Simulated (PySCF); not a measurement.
```xyz
25

La    0.0000    0.0000    0.0000
O     1.9865   -0.5141    1.3181
O     1.9865    0.5141   -1.3181
C     3.2492   -0.4521    1.1547
C     3.2492    0.4521   -1.1547
C     3.9178    0.0000    0.0000
H     3.8775   -0.7893    2.0073
H     3.8775    0.7893   -2.0073
H     5.0119    0.0000    0.0000
O    -0.5480    1.9774    1.3181
O    -1.4384    1.4633   -1.3181
C    -1.2331    3.0399    1.1547
C    -2.0161    2.5878   -1.1547
C    -1.9589    3.3929    0.0000
H    -1.2552    3.7527    2.0073
H    -2.6223    2.9633   -2.0073
H    -2.5059    4.3404    0.0000
O    -1.4384   -1.4633    1.3181
O    -0.5481   -1.9774   -1.3181
C    -2.0161   -2.5878    1.1547
C    -1.2331   -3.0399   -1.1547
C    -1.9589   -3.3929    0.0000
H    -2.6223   -2.9633    2.0073
H    -1.2552   -3.7527   -2.0073
H    -2.5059   -4.3404    0.0000
```

Core potentials replace the inner electrons of La.

Method: PySCF, RKS TPSS, La lcecp-1-SVP with ECP46, O def2-SVP, C def2-SVP, H def2-SVP; non-relativistic Hamiltonian with scalar-relativistic core potentials where named; density fitting.

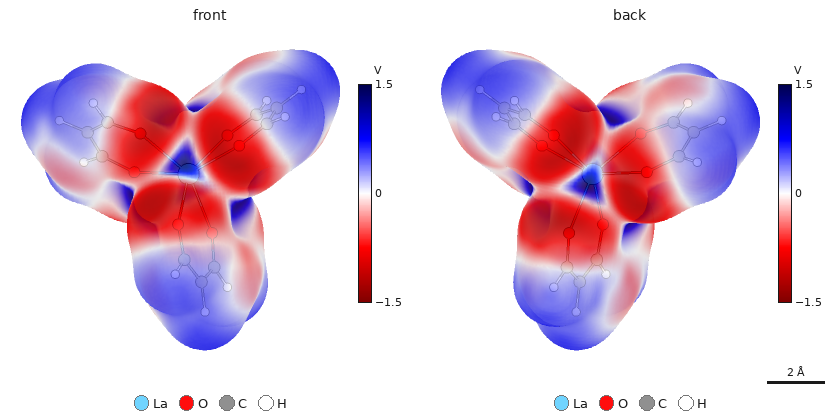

C$_{9}$H$_{9}$LaO$_{6}$. The electrostatic potential painted on the density surface at 0.001 e/bohr³, seen from the front and from behind; red is negative and blue positive.

**Which sites attract a positive test charge, and which a negative one?**

A positive charge is drawn to the negative regions and a negative charge to the positive ones. The most negative region (about −1.1 V) lies over the O atoms, the most positive (about +1.2 V) over La1.

**How polar is the molecule by this calculation?**

Its dipole moment is zero.

Cost: the PySCF run behind this (25 atoms in its input) took 37 s of wall time on 8 threads of Arm Neoverse V1. The host was shared with other jobs.
